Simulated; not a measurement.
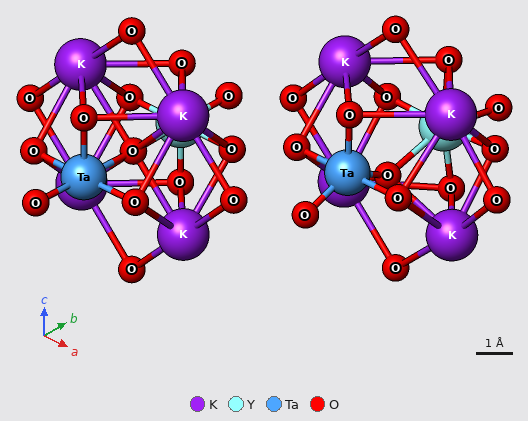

Two geometries of a defect cell of composition K8YTa7O23, drawn at one scale. One is the start of a relaxation, the other its converged end. A ball-and-stick model of the atoms within 4.2 Å of the atom that moves most (axes of the cell of the calculation (origin shifted)), seen from a free direction.

Computed with an electronic-structure code, DFT, PBEsol, PAW, plane waves. (plane-wave cutoff 420 eV; k-point mesh 1 × 1 × 1; mesh shifted by (0.25, 0.25, 0.25); no spin polarisation; atoms relaxed in a fixed cell; force threshold 0.03 eV/Å; at most 80 steps)

Which one is relaxed?

The right one is the relaxed one. The atom that moves furthest is an O atom (0.76 Å along [0 −1 −2]). By element the largest moves are O 0.76 Å, K 0.15 Å, Ta 0.14 Å, Y 0.10 Å. The cell stays as it was. Near-neighbour distances that change, for instance: K–O 2.805 → 3.456 Å, K–O 2.884 → 3.454 Å, O–Y 1.986 → 2.379 Å, O–Y 1.980 → 2.319 Å. Among the angles between lasting bonds that change: O–Ta–O 178.9° → 133.3°, Y–O–Ta 177.5° → 138.3°, O–Ta–O 90.7° → 114.5°. After 9 geometry steps the energy has fallen by 5.546 eV per cell of the calculation. Largest force component: 7.8 eV/Å at the start, 0.023 eV/Å at the end. Cost: 16 s on 8 threads of Intel(R) Xeon(R) 6975P-C, peak memory 1 GiB.

Limits of the set-up: the periodic images lie only 8.0 Å apart, so the values are limited by the cell's size.
